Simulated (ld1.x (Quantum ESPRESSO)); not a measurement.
# A PAW potential for Cu, from input to tests

Aim: build the potential from the settings below, then test how well it stands in for the atom: other configurations, scattering, ghost states and the plane-wave cutoff that it needs.

Program: ld1.x (Quantum ESPRESSO) 7.5. Reference atom: LDA (PW92), scalar-relativistic, spherical and spin-unpolarised. All values are calculated.

## Step 1: The atom and the settings

Typed settings, in words:

| Property | Result |
| --- | --- |
| element | copper (Cu, Z = 29) |
| type | PAW |
| frozen core | [Ar] |
| valence charge | 11 |
| reference configuration | 3d10 4s0.5 4p0.5 |
| partial waves | 4s (bound): rcut 1.85, rcutus 2.40 bohr; 4s channel at 3.9 Ry: rcut 1.85, rcutus 2.40 bohr; 4p (bound): rcut 1.70, rcutus 2.40 bohr; 4p channel at 2.7 Ry: rcut 1.70, rcutus 2.40 bohr; 3d (bound): rcut 0.75, rcutus 1.05 bohr; 3d channel at 0.3 Ry: rcut 0.75, rcutus 1.05 bohr |
| local potential | all-electron potential smoothed inside 0.80 bohr (lloc = -1) |
| core correction | Bessel-smoothed model core inside 1.00 bohr |
| augmentation charge | BG, radius 0.60 bohr |

The nodes and maxima of the atom's own shells, from an earlier all-electron run, set the scale for the radii.

All-electron outer shells of the reference configuration (LDA (PW92), scalar-relativistic, ld1.x):

| shell | level (eV) | outermost node (bohr) | outermost maximum (bohr) |
| --- | --- | --- | --- |
| 3s | -115.28 | 0.29 | 0.61 |
| 3p | -73.16 | 0.26 | 0.62 |
| 3d | -6.44 | – | 0.60 |
| 4s | -5.66 | 0.89 | 2.21 |
| 4p | -1.41 | 0.97 | 3.39 |

## Step 2: Generation

Cu.in reads:

```
 &input
   title='Cu', zed=29., rel=1, dft='PW', iswitch=3,
   config='[Ar] 3d10 4s0.5 4p0.5',
   nld=3, rlderiv=2.60, eminld=-2.0, emaxld=5.0, deld=0.02
 /
 &inputp
   pseudotype=3, lpaw=.true., tm=.true., lloc=-1, rcloc=0.80,
   nlcc=.true., new_core_ps=.true., rcore=1.00,
   which_augfun='BG', rmatch_augfun=0.60,
   file_pseudopw='Cu.UPF', file_wfcaegen='ae.wfc', file_wfcncgen='nc.wfc', file_beta='beta', file_chi='chi', file_wfcusgen='us.wfc'
 /
6
4S  1  0   0.50   0.00  1.85  2.40  0.0
4S  1  0   0.00   3.90  1.85  2.40  0.0
4P  2  1   0.50   0.00  1.70  2.40  0.0
4P  2  1   0.00   2.70  1.70  2.40  0.0
3D  3  2  10.00   0.00  0.75  1.05  0.0
3D  3  2   0.00   0.30  0.75  1.05  0.0
 &test
   configts(1)='3d10 4s0.5 4p0.5'
 /
```

The run is started by

```sh
$ ld1.x < Cu.in > Cu.out
```

Output in Cu.out (without the banner and most projector matrices):

```text
     Program LD1 v.7.5
     --------------------------- All-electron run ----------------------------

     Cu
     scalar relativistic calculation

     atomic number is 29.00
     dft =PW   lsd =0 sic =0 latt =0  beta=0.20 tr2=1.0E-14
     Exchange-correlation= PW
                           (   1   4   0   0   0   0   0)
     mesh =1199 r(mesh) = 100.25372 a.u. xmin = -7.00 dx = 0.01250
     1 Ry =  13.60569312 eV, c = 137.03599908

     n l     nl                  e(Ry)          e(Ha)          e(eV)
     1 0     1S 1( 2.00)      -649.3222      -324.6611     -8834.4784
     2 0     2S 1( 2.00)       -78.0144       -39.0072     -1061.4396
     2 1     2P 1( 6.00)       -67.4334       -33.7167      -917.4784
     3 0     3S 1( 2.00)        -8.4726        -4.2363      -115.2752
     3 1     3P 1( 6.00)        -5.3775        -2.6887       -73.1645
     3 2     3D 1(10.00)        -0.4735        -0.2368        -6.4426
     4 0     4S 1( 0.50)        -0.4159        -0.2080        -5.6592
     4 1     4P 1( 0.50)        -0.1033        -0.0517        -1.4060

     final scf error:  9.6E-16 reached in  27 iterations

     Etot =   -3304.374123 Ry,   -1652.187062 Ha,  -44958.300287 eV

     Ekin =    3352.123618 Ry,    1676.061809 Ha,   45607.965259 eV
     Encl =   -7959.705361 Ry,   -3979.852681 Ha, -108297.308497 eV
     Eh   =    1432.946388 Ry,     716.473194 Ha,   19496.228810 eV
     Exc  =    -129.738768 Ry,     -64.869384 Ha,   -1765.185859 eV

     normalization and overlap integrals

     s(1S/1S) =  1.000000  <r> =   0.0522  <r2> =    0.0037  r(max) =   0.0341
     s(2S/2S) =  1.000000  <r> =   0.2357  <r2> =    0.0655  r(max) =   0.1960
     s(2P/2P) =  1.000000  <r> =   0.2066  <r2> =    0.0524  r(max) =   0.1585
     s(3S/3S) =  1.000000  <r> =   0.7135  <r2> =    0.5893  r(max) =   0.6112
     s(3P/3P) =  1.000000  <r> =   0.7505  <r2> =    0.6676  r(max) =   0.6189
     s(3D/3D) =  1.000000  <r> =   1.0378  <r2> =    1.5287  r(max) =   0.6036
     s(4S/4S) =  1.000000  <r> =   2.8387  <r2> =    9.4982  r(max) =   2.2149
     s(4P/4P) =  1.000000  <r> =   4.6781  <r2> =   26.8502  r(max) =   3.3879

     ------------------------ End of All-electron run ------------------------

     --------------------- Generating PAW atomic setup --------------------

      Generating local potential from pseudized AE potential:
      Matching radius rcloc =   0.8000

      Local pseudo, rcloc= 0.805 Estimated cut-off energy=    38.39 Ry

      Computing core charge for nlcc:

       r > 1.01 : true rho core
      Core charge pseudized with two Bessel functions
      Integrated core pseudo-charge :   9.73
      Wfc-us  4S rcutus= 2.417  Estimated cut-off energy=     7.77 Ry
      Wfc-us  4S rcutus= 2.417  Estimated cut-off energy=    18.61 Ry
      Wfc-us  4P rcutus= 2.417  Estimated cut-off energy=    12.33 Ry
      Wfc-us  4P rcutus= 2.417  Estimated cut-off energy=    20.15 Ry
      Wfc-us  3D rcutus= 1.059  Estimated cut-off energy=   101.93 Ry
      Wfc-us  3D rcutus= 1.059  Estimated cut-off energy=   106.04 Ry

     Required augmentation: BG   radius:    0.600000
     Message from routine us2paw:
     WARNING: using Bloechl style augmentation functions is not a good idea, as analytical overlap are not implemented in pwscf: use BESSEL or GAUSS instead.
     Message from routine us2paw:
     WARNING: using Bloechl style augmentation functions is not a good idea, as analytical overlap are not implemented in pwscf: use BESSEL or GAUSS instead.
     Message from routine us2paw:
     WARNING: using Bloechl style augmentation functions is not a good idea, as analytical overlap are not implemented in pwscf: use BESSEL or GAUSS instead.
     Message from routine us2paw:
     WARNING: using Bloechl style augmentation functions is not a good idea, as analytical overlap are not implemented in pwscf: use BESSEL or GAUSS instead.
     [... 1 repeated line left out ...]
     WARNING: using Bloechl style augmentation functions is not a good idea, as analytical overlap are not implemented in pwscf: use BESSEL or GAUSS instead.
     [... 1 repeated line left out ...]
     WARNING: using Bloechl style augmentation functions is not a good idea, as analytical overlap are not implemented in pwscf: use BESSEL or GAUSS instead.
     [... 1 repeated line left out ...]
     WARNING: using Bloechl style augmentation functions is not a good idea, as analytical overlap are not implemented in pwscf: use BESSEL or GAUSS instead.
     [... 1 repeated line left out ...]
     WARNING: using Bloechl style augmentation functions is not a good idea, as analytical overlap are not implemented in pwscf: use BESSEL or GAUSS instead.
     [... 1 repeated line left out ...]
     WARNING: using Bloechl style augmentation functions is not a good idea, as analytical overlap are not implemented in pwscf: use BESSEL or GAUSS instead.
     [... 1 repeated line left out ...]
     WARNING: using Bloechl style augmentation functions is not a good idea, as analytical overlap are not implemented in pwscf: use BESSEL or GAUSS instead.
     [... 1 repeated line left out ...]
     WARNING: using Bloechl style augmentation functions is not a good idea, as analytical overlap are not implemented in pwscf: use BESSEL or GAUSS instead.
     [... 1 repeated line left out ...]
     WARNING: using Bloechl style augmentation functions is not a good idea, as analytical overlap are not implemented in pwscf: use BESSEL or GAUSS instead.
     [... 1 repeated line left out ...]
     WARNING: using Bloechl style augmentation functions is not a good idea, as analytical overlap are not implemented in pwscf: use BESSEL or GAUSS instead.
     [... 1 repeated line left out ...]
     WARNING: using Bloechl style augmentation functions is not a good idea, as analytical overlap are not implemented in pwscf: use BESSEL or GAUSS instead.
     [... 1 repeated line left out ...]
     WARNING: using Bloechl style augmentation functions is not a good idea, as analytical overlap are not implemented in pwscf: use BESSEL or GAUSS instead.
     [... 1 repeated line left out ...]
     WARNING: using Bloechl style augmentation functions is not a good idea, as analytical overlap are not implemented in pwscf: use BESSEL or GAUSS instead.
     [... 1 repeated line left out ...]
     WARNING: using Bloechl style augmentation functions is not a good idea, as analytical overlap are not implemented in pwscf: use BESSEL or GAUSS instead.
     [... 1 repeated line left out ...]
     WARNING: using Bloechl style augmentation functions is not a good idea, as analytical overlap are not implemented in pwscf: use BESSEL or GAUSS instead.
     [... 1 repeated line left out ...]
     WARNING: using Bloechl style augmentation functions is not a good idea, as analytical overlap are not implemented in pwscf: use BESSEL or GAUSS instead.
     [... 1 repeated line left out ...]
     WARNING: using Bloechl style augmentation functions is not a good idea, as analytical overlap are not implemented in pwscf: use BESSEL or GAUSS instead.
     [... 1 repeated line left out ...]
     WARNING: using Bloechl style augmentation functions is not a good idea, as analytical overlap are not implemented in pwscf: use BESSEL or GAUSS instead.
     [... 1 repeated line left out ...]
     WARNING: using Bloechl style augmentation functions is not a good idea, as analytical overlap are not implemented in pwscf: use BESSEL or GAUSS instead.
     [... 1 repeated line left out ...]
     WARNING: using Bloechl style augmentation functions is not a good idea, as analytical overlap are not implemented in pwscf: use BESSEL or GAUSS instead.
     [... 1 repeated line left out ...]
     WARNING: using Bloechl style augmentation functions is not a good idea, as analytical overlap are not implemented in pwscf: use BESSEL or GAUSS instead.
     [... 1 repeated line left out ...]
     WARNING: using Bloechl style augmentation functions is not a good idea, as analytical overlap are not implemented in pwscf: use BESSEL or GAUSS instead.
     [... 1 repeated line left out ...]
     WARNING: using Bloechl style augmentation functions is not a good idea, as analytical overlap are not implemented in pwscf: use BESSEL or GAUSS instead.
     Gaussians generated with zeta:    85.948351

     Estimated PAW energy = -207.630654 Ryd

     The PAW screened D coefficients
     1.63276     1.24900     0.00000     0.00000     0.00000     0.00000
     1.24900     1.35401     0.00000     0.00000     0.00000     0.00000
     0.00000     0.00000     0.12780     0.31632     0.00000     0.00000
     0.00000     0.00000     0.31632     0.84408     0.00000     0.00000
     0.00000     0.00000     0.00000     0.00000    -1.50438    -0.92988
     0.00000     0.00000     0.00000     0.00000    -0.92988    -0.56930

     The PAW descreened D coefficients (US)
    -9.26176    -4.40932     0.00000     0.00000     0.00000     0.00000
    -4.40932     0.86440     0.00000     0.00000     0.00000     0.00000
     0.00000     0.00000    -0.84875    -2.15620     0.00000     0.00000
     0.00000     0.00000    -2.15620    -5.54307     0.00000     0.00000
     0.00000     0.00000     0.00000     0.00000    15.75057    10.61893
     0.00000     0.00000     0.00000     0.00000    10.61893     7.15542

     ------------------- End of pseudopotential generation -------------------

     [... the all-electron block is printed once more ...]


     Computing logarithmic derivative in   2.58952
     Computing logarithmic derivative in   2.58952
     Computing the partial wave expansion
     R is outside the sphere for l=    0 j= 0.00
     R is outside the sphere for l=    0 j= 0.00
     R is outside the sphere for l=    1 j= 0.00
     R is outside the sphere for l=    1 j= 0.00
     R is outside the sphere for l=    2 j= 0.00
     R is outside the sphere for l=    2 j= 0.00

     ---------------------- Testing the pseudopotential ----------------------

     Cu
     scalar relativistic calculation

     atomic number is 29.00   valence charge is 11.00
     dft = SLA  PW   NOGX NOGC   lsd =0 sic =0 latt =0  beta=0.20 tr2=1.0E-14
     mesh =1199 r(mesh) = 100.25372 xmin = -7.00 dx = 0.01250

     n l     nl             e AE (Ry)        e PS (Ry)    De AE-PS (Ry)
     3 2     3D   1(10.00)       -0.47352       -0.47356        0.00004
     1 0     4S   1( 0.50)       -0.41594       -0.41596        0.00001
     2 1     4P   1( 0.50)       -0.10334       -0.10334        0.00001

     eps = 2.6E-15  iter =  6

     Etot =   -3304.374123 Ry,   -1652.187062 Ha,  -44958.300287 eV
     Etotps =  -207.630704 Ry,    -103.815352 Ha,   -2824.959641 eV

     Ekin =     188.058515 Ry,      94.029257 Ha,    2558.666441 eV
     Encl =    -365.651550 Ry,    -182.825775 Ha,   -4974.942786 eV
     Ehrt =      99.701055 Ry,      49.850528 Ha,    1356.501965 eV
     Ecxc =    -129.738724 Ry,     -64.869362 Ha,   -1765.185261 eV
     (Ecc =     -20.316774 Ry,     -10.158387 Ha,    -276.423793 eV)

     ---------------------- End of pseudopotential test ----------------------
```

Wall time 3.8 s (1 thread of Neoverse-V1, shared host). This counts the later configuration tests of the new file too.

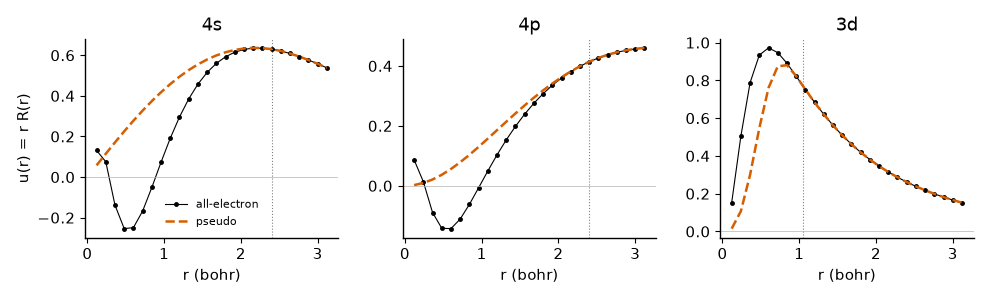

Bound waves of the atom and their pseudo partners (4s, 4p, 3d), with the matching radii dotted. The curves join 26 sampled radii, too few to resolve the innermost nodes.

(Part 1 of 2 ends here.)
